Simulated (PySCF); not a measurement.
# Run report: MgSe₂, frequency calculation

- system: MgSe₂, multiplicity 3
- method: UKS-based PBE, Mg def2-SVP, Se def2-SVP; non-relativistic Hamiltonian; density fitting (PySCF 2.14.0)

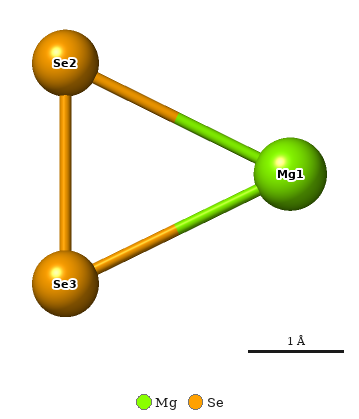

**Figure 1.** The structure as given in the input (ball-and-stick view, seen on its broad side; atoms are numbered from 1 in the order of the input). Sticks mark near contacts. Bond lengths as drawn: Mg–Se 2.64 Å and Se–Se 2.33 Å.

## Key numbers

| quantity | value |
| --- | --- |
| outcome | converged |
| total energy | −5001.726032 hartree |
| ⟨S²⟩ | 2.002 |
| zero-point energy | 0.001726 hartree |
| dipole moment | 1.66 D |
| wavenumbers, lowest and highest | 158 and 320 cm⁻¹ |
| hardware | 2 threads of Arm Neoverse V1, 24 GiB of memory available, shared host |
| wall time | 28 s (CPU time 52 s) |
| peak memory | 0.72 GiB |

## The input
```python
from pyscf import gto, scf, dft
mol = gto.M(atom='''
Mg     0.000000     0.000000    -2.059416
Se     1.166793     0.000000     0.308502
Se    -1.166793     0.000000     0.308502''',
    basis={'Mg': 'def2-SVP', 'Se': 'def2-SVP'},
    charge=0, spin=2)
mf = dft.UKS(mol, xc='PBE')
mf.grids.atom_grid = (75, 302)
aux = {'Mg': 'def2-universal-JKFIT', 'Se': 'def2-universal-JKFIT'}
mf = mf.density_fit(auxbasis=aux)
mf.conv_tol = 1e-09
mf.diis_space = 10
mf.max_cycle = 60
mf.verbose = 4
mf.kernel()
```

The script is an equivalent of the set-up of the self-consistent field. The run itself was carried out by a driver, which started from the orbitals of the step before it where there was one and computed the further properties.

Run as:
```bash
OMP_NUM_THREADS=2 python axn.py task.json out
```

## Log
```
init E= -5001.72603184604
  alpha nocc = 41  HOMO = -0.166463885738628  LUMO = -0.0759902341424321
  beta  nocc = 39  HOMO = -0.19627769376928  LUMO = -0.16799562689008
cycle= 1 E= -5001.72603184602  delta_E= 2.18e-11  |g|= 5.57e-07  |ddm|= 1.66e-06
  alpha nocc = 41  HOMO = -0.16646398359044  LUMO = -0.0759900224960219
  beta  nocc = 39  HOMO = -0.196277521190371  LUMO = -0.167995424009925
Extra cycle  E= -5001.72603184602  delta_E= -5.46e-12  |g|= 8.81e-07  |ddm|= 2.33e-06
converged SCF energy = -5001.72603184602  <S^2> = 2.0019639  2S+1 = 3.001309
```

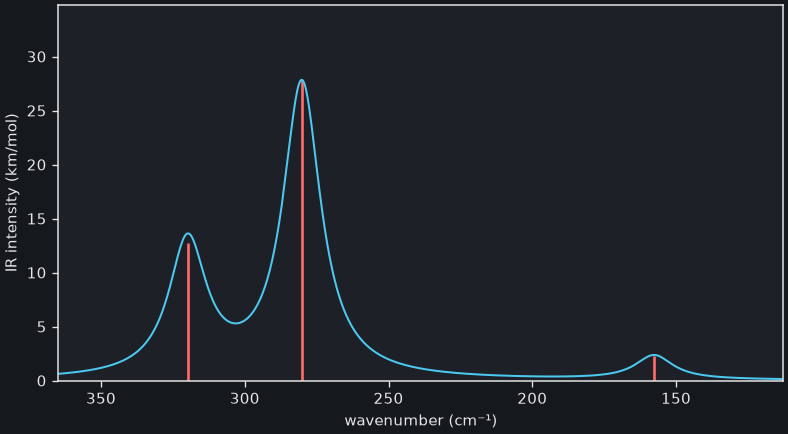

**Figure 2.** Harmonic infrared spectrum, unscaled: sticks (degenerate modes added up, dark ones marked on the axis) with a Lorentzian envelope of 16 cm⁻¹ full width, scaled to the tallest stick. 3 modes from 158 to 320 cm⁻¹, none imaginary. The strongest line is at 280 cm⁻¹ (28 km/mol). All modes, in cm⁻¹ (km/mol): 158 (2.3), 280 (28), 320 (12.8).

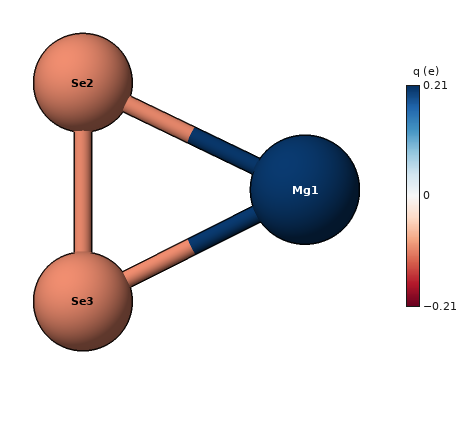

**Figure 3.** Mulliken charges, as the colour of each atom (ball-and-stick view, seen on its broad side; atoms are numbered from 1 in the order of the input). By element: Mg +0.20 and Se −0.10 e.
